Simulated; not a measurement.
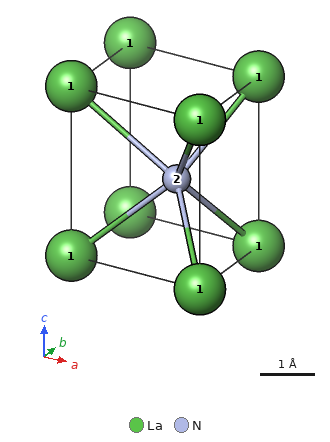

Fig. 1: The structure (ball-and-stick view of the cell of the calculation, seen slightly off an axis; atoms are numbered from 1 in the order of the input). An atom can appear more than once, as a periodic image. Near neighbours in the periodic cell (some may lie outside the picture): La has 6 N at 2.62 Å; N has 6 La at 2.62 Å.

Single-point calculation of LaN

LaN (P-6m2, 2 atoms in the cell), set up with DFT, PBE, plane waves, PAW.

The structure was built on a prototype by a generator; it need not be a known phase. Figures and captions count atoms from 1; the log counts them from 0 in places.

**Input file**
```yaml
crystal:
  lattice:
    - [3.567032237396, 0.0, 0.0]
    - [-1.783516118698, 3.089140533703, 0.0]
    - [0.0, 0.0, 3.2475952311]
  atoms:
    - { symbol: La, position: [-3.700743415525e-17, 0.0, 0.0] }
    - { symbol: "N", position: [0.6666666666667, 0.3333333333333, 0.5] }
basis:
  ecutwfc: "30 meV"
  ecutrho_ratio: 4
kpoints:
  mp_grid: { grid: [12, 12, 10] }
hamiltonian:
  xc: pbe
scf:
  occupations: { method: gaussian, width: 0.05 }
  max_iter: 75
output:
  forces: true
  stress: true
```

Machine: 2 threads of Arm Neoverse V2, 24 GiB of memory available, shared host.

Launched with:
```bash
dft run input.yaml --threads 2 --pin off --max-ram 2662MiB --backend cpu --events-out ev --progress --plain --runs-dir out
```

**Log**
```
Error: inconsistent input (basis.ecutwfc, kpoints): the smallest per-k basis holds n_pw = 0 plane waves (k-point 1, counted from 0 among those solved) but the deck needs at least 9 band(s) per channel, and no run solves more bands than the smallest per-k basis has plane waves; raise basis.ecutwfc until the smallest per-k basis, which caps the automatic band count, holds at least 9 plane waves
```

**Outcome**

```csv
quantity,value
outcome,refused by the program
space group (tolerance 0.01 Å),P-6m2 (187)
```

**What went wrong**

This input holds a deliberate fault: a cutoff in the wrong unit (`basis.ecutwfc`). The program refused the input: “inconsistent input (basis.ecutwfc, kpoints): the smallest per-k basis holds n_pw = 0 plane waves (k-point 1, counted from 0 among those solved) but the deck needs at least 9 band(s) per channel, and no run solves more bands than the smallest per-k basis has plane waves …”

The run behind this (2 atoms in its input) lasted 0.05 s of wall time on 2 threads of Arm Neoverse V2. The machine was shared with other jobs. The program was a development build.
